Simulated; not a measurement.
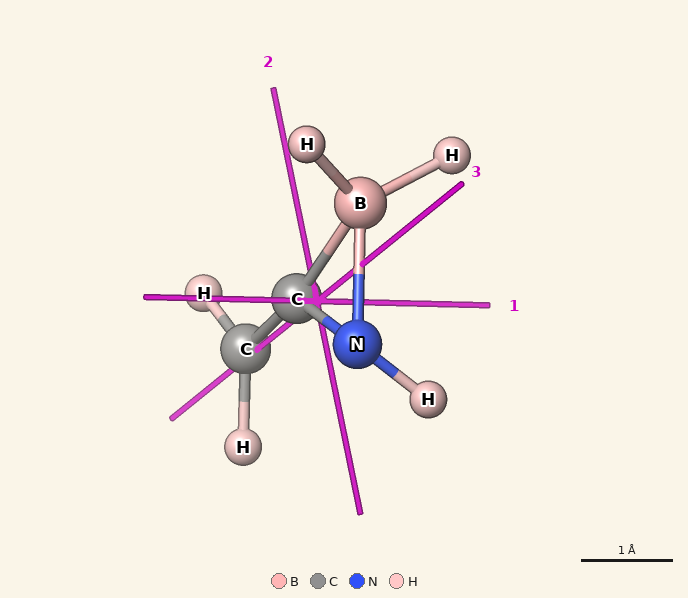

The three principal axes of inertia are drawn and numbered. Distant atoms are faded towards the background colour. State: charge −1, singlet. Computed geometry: PBE0-D4/def2-TZVPD optimisation. No frequency run is at hand to confirm it as a minimum. Masses are those of the most abundant isotopes; constants are for the rigid equilibrium geometry.

> Which line is the a axis (least moment of inertia), which b and which c?

a is line 3, b is line 2, c is line 1; the moments are 24.0, 73.2, 91.5 u Å².

> What kind of rotor is it, and what are its rotational constants in MHz?

An asymmetric top (C1): A = 21053, B = 6906, C = 5520 MHz. Ray's parameter κ is −0.82, nearer the prolate limit.

Run time: the PBE0-D4/def2-TZVPD run behind this (9 atoms in its input) took 39 s of wall time on 2 threads of Arm Neoverse V1. The host was shared, and the program was a development build.
